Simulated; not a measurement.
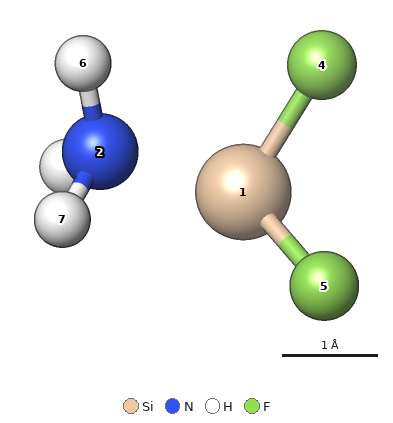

**Figure 1.** The input geometry (ball-and-stick view, seen at a tilt; atoms are numbered from 1 in the order of the input). Bond lengths as drawn: F–Si 1.61 Å and H–N 1.01 Å.

**Geometry relaxation, with input and output: SiNH₃F₂**

System: SiNH₃F₂.
Method: UKS r2SCAN-D4/def2-SVP.

The input holds or restrains some coordinates. It belongs to a series of runs on one base structure; here: pulled along the bonds that form and break, towards end B. Figures and captions count atoms from 1; the log counts them from 0 in places.

### Input
```yaml
crystal:
  periodic: [false, false, false]
  atoms:
    - { symbol: Si, position_ang: [-1.2024, -0.3708, -0.0446] }
    - { symbol: "N", position_ang: [0.8817, 0.0284, -0.1773] }
    - { symbol: H, position_ang: [0.4024, -1.1203, -0.6589] }
    - { symbol: F, position_ang: [-1.2051, -0.1994, 1.5603] }
    - { symbol: F, position_ang: [-1.6743, 1.1363, -0.3739] }
    - { symbol: H, position_ang: [1.5221, -0.0837, 0.5978] }
    - { symbol: H, position_ang: [1.2756, 0.6095, -0.9034] }
magnetization:
  spin_polarized: true
basis:
  gaussian: { orbitals: def2-SVP }
hamiltonian:
  xc: r2scan
  dispersion: d4
relax:
  f_tol: 0.15
  max_steps: 25
  restrain:
    - { distance: [2, 1], at: 1.02, k: 30.0 }
    - { distance: [0, 1], at: 3.12, k: 30.0 }
    - { distance: [0, 2], at: 2.72, k: 30.0 }
```

Run as:
```bash
dft run input.yaml --threads 2 --pin off --max-ram 3072MiB --backend cpu --events-out ev --progress --plain --runs-dir out
```

### What the program printed
```
The last accepted step is kept in [file] (removed where the run ends without a failure and the disk answers)
Engine: dft, x86_64-unknown-linux-gnu
Functional definition: r2SCAN
  parameter k0 = 0.174
  parameter k1 = 0.065
  parameter a1 = 4.9479
  exchange = r2scan_x(k0 = k0, k1 = k1, a1 = a1)
  correlation = r2scan_c
838 factors; their error is unknown
mean field evaluation 1: about -14832.3031 eV, gradient 4.5e1 eV
mean field evaluation 2: about -14811.5759 eV, gradient 8.0e1 eV
mean field evaluation 4: about -14839.4388 eV, gradient 6.4e0 eV
mean field evaluation 8: about -14839.6342 eV, gradient 5.6e-2 eV
mean field evaluation 16: about -14839.5719 eV, gradient 2.4e-5 eV
mean field -14839.57187337 eV, -545.3442077231 hartree, gradient 2.4e-5 eV, S^2 0.000000; 0 other end points of the search recorded, 0 dependent functions left out
the calculation of the forces begins
reference -14839.57188311 eV, -545.3442080811 hartree; 21, 21 occupied and 54, 54 virtual orbitals, 838 factors
relax step   1: F+E_penalty+E_count = -14839.59744034 eV  Δ(F+E_penalty+E_count) = +0.000e0 eV  max|allowed force component| = 3.054e0 eV/Å  E_restraint = 27.01923643 eV  max|allowed force component, restraints' pulls added| = 5.052e1 eV/Å  Δτ_max = 0.0000 Å  (32 SCF iters, accepted)
  distance H 2 - N 1 = 1.3346 Å
  distance Si 0 - N 1 = 2.1261 Å
  distance Si 0 - H 2 = 1.8747 Å
these checks for a lower state are left out or cut short: starts, cluster_reference, orbital_swaps, neighbouring_geometries, increment
838 factors; their error is unknown
mean field -14839.71708238 eV, -545.3495440560 hartree, gradient 2.2e-5 eV, S^2 0.000000; 0 other end points of the search recorded, 0 dependent functions left out
the calculation of the forces begins
reference -14839.71709229 eV, -545.3495444200 hartree; 21, 21 occupied and 54, 54 virtual orbitals, 838 factors
relax step   2: F+E_penalty+E_count = -14839.74286259 eV  Δ(F+E_penalty+E_count) = -1.454e-1 eV  max|allowed force component| = 4.424e0 eV/Å  E_restraint = 13.92659759 eV  max|allowed force component, restraints' pulls added| = 3.615e1 eV/Å  Δτ_max = 0.1949 Å  (37 SCF iters, accepted)
  distance H 2 - N 1 = 1.2748 Å
  distance Si 0 - N 1 = 2.3859 Å
  distance Si 0 - H 2 = 2.1503 Å
these checks for a lower state are left out or cut short: starts, cluster_reference, orbital_swaps, neighbouring_geometries, increment
838 factors; their error is unknown
mean field evaluation 32: about -14840.1266 eV, gradient 1.9e-5 eV
mean field -14840.12660040 eV, -545.3645935658 hartree, gradient 1.9e-5 eV, S^2 0.000000; 0 other end points of the search recorded, 0 dependent functions left out
the calculation of the forces begins
reference -14840.12661040 eV, -545.3645939331 hartree; 21, 21 occupied and 54, 54 virtual orbitals, 838 factors
relax step   3: F+E_penalty+E_count = -14840.15221175 eV  Δ(F+E_penalty+E_count) = -4.093e-1 eV  max|allowed force component| = 4.097e0 eV/Å  E_restraint = 5.01271803 eV  max|allowed force component, restraints' pulls added| = 2.162e1 eV/Å  Δτ_max = 0.1949 Å  (38 SCF iters, accepted)
  distance H 2 - N 1 = 1.1579 Å
  distance Si 0 - N 1 = 2.6480 Å
  distance Si 0 - H 2 = 2.4160 Å
these checks for a lower state are left out or cut short: starts, cluster_reference, orbital_swaps, neighbouring_geometries, increment
838 factors; their error is unknown
mean field -14840.35733272 eV, -545.3730728218 hartree, gradient 1.4e-5 eV, S^2 0.000000; 0 other end points of the search recorded, 0 dependent functions left out
the calculation of the forces begins
reference -14840.35734274 eV, -545.3730731901 hartree; 21, 21 occupied and 54, 54 virtual orbitals, 838 factors
relax step   4: F+E_penalty+E_count = -14840.38269935 eV  Δ(F+E_penalty+E_count) = -2.305e-1 eV  max|allowed force component| = 9.424e-1 eV/Å  E_restraint = 0.58018984 eV  max|allowed force component, restraints' pulls added| = 6.038e0 eV/Å  Δτ_max = 0.1945 Å  (38 SCF iters, accepted)
  distance H 2 - N 1 = 1.0131 Å
  distance Si 0 - N 1 = 2.9291 Å
  distance Si 0 - H 2 = 2.6731 Å
these checks for a lower state are left out or cut short: starts, cluster_reference, orbital_swaps, neighbouring_geometries, increment
838 factors; their error is unknown
mean field -14840.34789997 eV, -545.3727261749 hartree, gradient 1.1e-5 eV, S^2 0.000000; 0 other end points of the search recorded, 0 dependent functions left out
the calculation of the forces begins
reference -14840.34791002 eV, -545.3727265440 hartree; 21, 21 occupied and 54, 54 virtual orbitals, 838 factors
relax step   5: F+E_penalty+E_count = -14840.37268364 eV  Δ(F+E_penalty+E_count) = +1.002e-2 eV  max|allowed force component| = 8.050e-1 eV/Å  E_restraint = 0.01984399 eV  max|allowed force component, restraints' pulls added| = 8.378e-1 eV/Å  Δτ_max = 0.1940 Å  (38 SCF iters, accepted)
  distance H 2 - N 1 = 1.0129 Å
  distance Si 0 - N 1 = 3.0945 Å
  distance Si 0 - H 2 = 2.7449 Å
these checks for a lower state are left out or cut short: starts, cluster_reference, orbital_swaps, neighbouring_geometries, increment
838 factors; their error is unknown
mean field -14840.48655759 eV, -545.3778217484 hartree, gradient 1.5e-5 eV, S^2 0.000000; 0 other end points of the search recorded, 0 dependent functions left out
the calculation of the forces begins
reference -14840.48656728 eV, -545.3778221044 hartree; 21, 21 occupied and 54, 54 virtual orbitals, 838 factors
relax step   6: F+E_penalty+E_count = -14840.51130566 eV  Δ(F+E_penalty+E_count) = -1.386e-1 eV  max|allowed force component| = 1.665e-1 eV/Å  E_restraint = 0.00442980 eV  max|allowed force component, restraints' pulls added| = 3.925e-1 eV/Å  Δτ_max = 0.2000 Å  (38 SCF iters, accepted)
  distance H 2 - N 1 = 1.0188 Å
  distance Si 0 - N 1 = 3.1054 Å
  distance Si 0 - H 2 = 2.7290 Å
these checks for a lower state are left out or cut short: starts, cluster_reference, orbital_swaps, neighbouring_geometries, increment
838 factors; their error is unknown
mean field evaluation 64: about -14840.4693 eV, gradient 1.6e-5 eV
mean field -14840.46927062 eV, -545.3771864638 hartree, gradient 1.6e-5 eV, S^2 0.000000; 0 other end points of the search recorded, 0 dependent functions left out
the calculation of the forces begins
reference -14840.46928008 eV, -545.3771868116 hartree; 21, 21 occupied and 54, 54 virtual orbitals, 838 factors
relax step   7: F+E_penalty+E_count = -14840.49440378 eV  Δ(F+E_penalty+E_count) = +1.690e-2 eV  max|allowed force component| = 1.127e0 eV/Å  E_restraint = 0.00085879 eV  max|allowed force component, restraints' pulls added| = 1.126e0 eV/Å  Δτ_max = 0.1952 Å  (39 SCF iters, rejected (line search))
  distance H 2 - N 1 = 1.0201 Å
  distance Si 0 - N 1 = 3.1194 Å
  distance Si 0 - H 2 = 2.7275 Å
these checks for a lower state are left out or cut short: starts, cluster_reference, orbital_swaps, neighbouring_geometries, increment
838 factors; their error is unknown
mean field -14840.50693263 eV, -545.3785705172 hartree, gradient 1.3e-5 eV, S^2 0.000000; 0 other end points of the search recorded, 0 dependent functions left out
the calculation of the forces begins
reference -14840.50694217 eV, -545.3785708677 hartree; 21, 21 occupied and 54, 54 virtual orbitals, 838 factors
relax step   8: F+E_penalty+E_count = -14840.53186520 eV  Δ(F+E_penalty+E_count) = -2.056e-2 eV  max|allowed force component| = 2.675e-1 eV/Å  E_restraint = 0.00138866 eV  max|allowed force component, restraints' pulls added| = 2.496e-1 eV/Å  Δτ_max = 0.0948 Å  (33 SCF iters, accepted)
  distance H 2 - N 1 = 1.0191 Å
  distance Si 0 - N 1 = 3.1114 Å
  distance Si 0 - H 2 = 2.7243 Å
these checks for a lower state are left out or cut short: starts, cluster_reference, orbital_swaps, neighbouring_geometries, increment
838 factors; their error is unknown
mean field -14840.51330276 eV, -545.3788046151 hartree, gradient 1.7e-5 eV, S^2 0.000000; 0 other end points of the search recorded, 0 dependent functions left out
the calculation of the forces begins
reference -14840.51331227 eV, -545.3788049646 hartree; 21, 21 occupied and 54, 54 virtual orbitals, 838 factors
relax step   9: F+E_penalty+E_count = -14840.53831908 eV  Δ(F+E_penalty+E_count) = -6.454e-3 eV  max|allowed force component| = 3.389e-1 eV/Å  E_restraint = 0.00255526 eV  max|allowed force component, restraints' pulls added| = 1.505e-2 eV/Å  Δτ_max = 0.0612 Å  (34 SCF iters, accepted)
  distance H 2 - N 1 = 1.0210 Å
  distance Si 0 - N 1 = 3.1081 Å
  distance Si 0 - H 2 = 2.7252 Å
838 factors; their error is unknown
mean field evaluation 96: about -14840.5133 eV, gradient 4.3e-4 eV
```

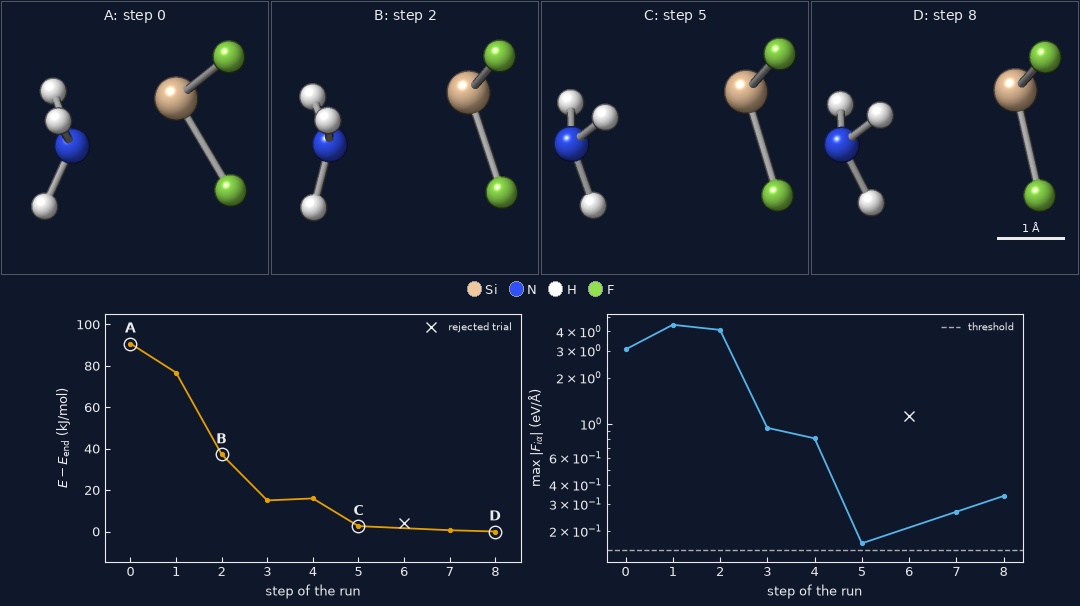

**Figure 2.** Frames of the restrained relaxation (ball-and-stick view, seen at a tilt) above the curves, on which the letters mark them (the first geometry is step 0 here and step 1 in the log).

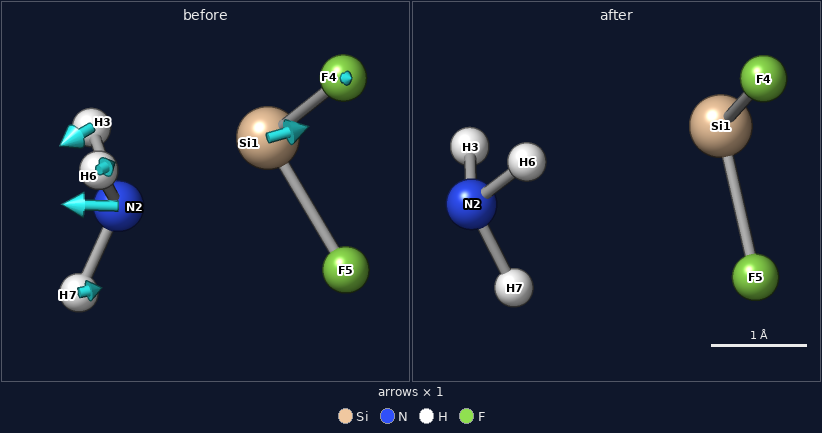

**Figure 3.** Before (left) and after (right) the restrained relaxation, at one scale (ball-and-stick view, seen at a tilt). The teal arrows give the displacements, at true length. N2 moves most after the best rigid fit: 0.61 Å. By element the largest moves are N 0.61 Å, Si 0.48 Å, H 0.47 Å, F 0.13 Å. Among the contacts that change: N2–H3 1.335 → 1.021 Å, Si1–F4 1.614 → 1.638 Å, N2–H6 1.012 → 1.020 Å. New bonds form: N2–H3 (1.33 → 1.02 Å). Among the angles that change: H3–N2–H6 114.1° → 108.0°, H3–N2–H7 112.1° → 108.0°, F4–Si1–F5 95.9° → 99.7°. Over 8 geometry steps the energy falls by 90.8 kJ/mol. Largest force component: 3.1 eV/Å at the start, 0.34 eV/Å at the end. The line search rejected the trial step at point 6 (counted from 0) and went back. (Atoms are counted from 1 in the order of the input.)

```
mean field -14840.51330276 eV, -545.3788046151 hartree, gradient 1.7e-5 eV, S^2 0.000000; 1 other end points of the search recorded, 0 dependent functions left out
the calculation of the forces begins
reference -14840.51331227 eV, -545.3788049646 hartree; 21, 21 occupied and 54, 54 virtual orbitals, 838 factors
Total energy: -14840.53832859 eV, -545.3797242976 hartree
Atom 0 at    -1.663691    -0.356324     0.091623 Å, force     0.198803     0.051376     0.000435 eV/Å
Atom 1 at     1.402378    -0.207419    -0.395328 Å, force    -0.338888    -0.007143     0.062186 eV/Å
Atom 2 at     0.854119    -1.002270    -0.726963 Å, force     0.138683    -0.051388    -0.057223 eV/Å
Atom 3 at    -1.240401    -0.133053     1.657663 Å, force     0.000393     0.007170    -0.015051 eV/Å
Atom 4 at    -1.648540     1.197880    -0.422046 Å, force     0.004786    -0.004524     0.004955 eV/Å
Atom 5 at     1.275368    -0.137088     0.614607 Å, force    -0.001833     0.005354    -0.009583 eV/Å
Atom 6 at     1.020767     0.638274    -0.819557 Å, force    -0.001944    -0.000845     0.014282 eV/Å
Dipole moment:    -0.115445    -0.142302    -0.077386 e Å
```

### Trajectory as extended XYZ (Å, eV, eV/Å), 9 frames, from step=1 to step=9
```
7
Properties=species:S:1:pos:R:3:forces:R:3 step=1 energy=-14839.59744
Si   -1.2024   -0.3708   -0.0446    0.4109  -0.0136  -0.1157
N     0.8817    0.0284   -0.1773   -2.2857  -3.0536  -1.0975
H     0.4024   -1.1203   -0.6589    1.7841   2.7938   1.0171
F    -1.2051   -0.1994    1.5603    0.0574  -0.4532   1.1159
F    -1.6743    1.1363   -0.3739   -0.3865   0.8274  -0.7701
H     1.5221   -0.0837    0.5978    0.2481  -0.2567   0.4228
H     1.2756    0.6095   -0.9034    0.1718   0.1560  -0.5726
7
Properties=species:S:1:pos:R:3:forces:R:3 step=2 energy=-14839.74286
Si   -1.3947   -0.3705   -0.0130    0.7166  -0.8507  -0.3649
N     0.9555   -0.0076   -0.2061   -3.7856  -4.4242  -1.6378
H     0.5143   -1.1094   -0.6715    2.4242   3.9202   1.5543
F    -1.2067   -0.1981    1.5753   -0.0094  -0.1993   1.2757
F    -1.6820    1.1556   -0.3782   -0.4892   1.4720  -0.6547
H     1.5309   -0.0843    0.6036    0.6596  -0.3735   0.7553
H     1.2828    0.6143   -0.9100    0.4839   0.4555  -0.9279
7
Properties=species:S:1:pos:R:3:forces:R:3 step=3 energy=-14840.15221
Si   -1.5870   -0.3733    0.0190    0.7175  -0.7714  -0.0125
N     1.0295   -0.0634   -0.2458   -3.3633  -4.0973  -1.5166
H     0.6247   -1.0636   -0.6659    2.2899   3.4611   1.3914
F    -1.2063   -0.1988    1.5847   -0.1092  -0.1598   0.8161
F    -1.6849    1.1697   -0.3830   -0.3848   1.3564  -0.5358
H     1.5368   -0.0890    0.6105    0.4655  -0.2787   0.6345
H     1.2872    0.6184   -0.9195    0.3844   0.4897  -0.7773
7
Properties=species:S:1:pos:R:3:forces:R:3 step=4 energy=-14840.38270
Si   -1.7768   -0.3873    0.0587    0.9424   0.8442   0.3364
N     1.1196   -0.1330   -0.2956   -0.8633  -0.1802  -0.0387
H     0.7276   -0.9979   -0.6488    0.6767   0.0465  -0.0059
F    -1.2106   -0.2043    1.5933   -0.3624  -0.2544  -0.0333
F    -1.6908    1.1927   -0.3943   -0.3317  -0.2561  -0.1020
H     1.5402   -0.0963    0.6210   -0.0852  -0.1554  -0.0629
H     1.2908    0.6262   -0.9344    0.0236  -0.0446  -0.0935
7
Properties=species:S:1:pos:R:3:forces:R:3 step=5 energy=-14840.37268
Si   -1.7677   -0.3535    0.0850    0.3681  -0.6183  -0.1426
N     1.2892   -0.1932   -0.3680   -0.0373   0.0955   0.3841
H     0.7842   -1.0135   -0.6809    0.2701   0.1451   0.0231
F    -1.3545   -0.1812    1.6459    0.0552  -0.0270   0.4601
F    -1.7947    1.1964   -0.3514   -0.1021   0.8050  -0.2924
H     1.5246   -0.0911    0.6221   -0.3467  -0.1106  -0.6172
H     1.3189    0.6362   -0.9527   -0.2074  -0.2897   0.1848
7
Properties=species:S:1:pos:R:3:forces:R:3 step=6 energy=-14840.51131
Si   -1.6674   -0.3356    0.0869    0.1665  -0.0361  -0.1096
N     1.3978   -0.2218   -0.3982   -0.0580  -0.1598  -0.0216
H     0.8510   -1.0236   -0.7081    0.1061   0.0999   0.0202
F    -1.3267   -0.1633    1.6784    0.0230   0.1213  -0.0360
F    -1.7663    1.2279   -0.3917    0.0643  -0.0383   0.1249
H     1.3791   -0.1158    0.6128   -0.1563   0.0259  -0.0556
H     1.1326    0.6322   -0.8801   -0.1457  -0.0130   0.0776
7
Properties=species:S:1:pos:R:3:forces:R:3 step=7 energy=-14840.49440 accepted=F
Si   -1.6929   -0.3597    0.0861    0.4250   0.6695   0.1625
N     1.3859   -0.2079   -0.3926   -0.7629   1.1271   0.3976
H     0.8356   -1.0079   -0.7053    0.0640  -0.1044  -0.0644
F    -1.1714   -0.1635    1.6405   -0.1715   0.0004  -0.3991
F    -1.5830    1.2055   -0.4550   -0.0574  -0.5933   0.2562
H     1.2664   -0.1218    0.6368    0.0537  -0.1221  -0.7812
H     0.9594    0.6554   -0.8105    0.4492  -0.9773   0.4284
7
Properties=species:S:1:pos:R:3:forces:R:3 step=8 energy=-14840.53187
Si   -1.6679   -0.3527    0.0890    0.2185   0.2675   0.0026
N     1.4026   -0.2159   -0.3951   -0.2093   0.0177   0.1983
H     0.8505   -1.0105   -0.7152    0.0881  -0.0477  -0.0441
F    -1.2619   -0.1576    1.6673   -0.0212   0.0394  -0.1485
F    -1.6789    1.2160   -0.4069    0.0251  -0.2496   0.1272
H     1.2845   -0.1100    0.6145   -0.0295  -0.0338  -0.1329
H     1.0711    0.6308   -0.8535   -0.0717   0.0066  -0.0026
7
Properties=species:S:1:pos:R:3:forces:R:3 step=9 energy=-14840.53832
Si   -1.6637   -0.3563    0.0916    0.1988   0.0514   0.0004
N     1.4024   -0.2074   -0.3953   -0.3389  -0.0071   0.0622
H     0.8541   -1.0023   -0.7270    0.1387  -0.0514  -0.0572
F    -1.2404   -0.1331    1.6577    0.0004   0.0072  -0.0151
F    -1.6485    1.1979   -0.4220    0.0048  -0.0045   0.0050
H     1.2754   -0.1371    0.6146   -0.0018   0.0054  -0.0096
H     1.0208    0.6383   -0.8196   -0.0019  -0.0008   0.0143
```

### Results in brief

| quantity | value |
| --- | --- |
| outcome | converged under the restraints of the input |
| total energy | −14840.5383 eV |
| mean-field energy | −14840.5133 eV |
| largest force (length of the vector) at the end, held atoms and coordinates included | 0.345 eV/Å |
| hardware | 2 threads of Intel Xeon (Sapphire Rapids), 16 GiB of memory available, shared host |
| wall time | 13 s (CPU time 25 s) |
| peak memory | 0.23 GiB |
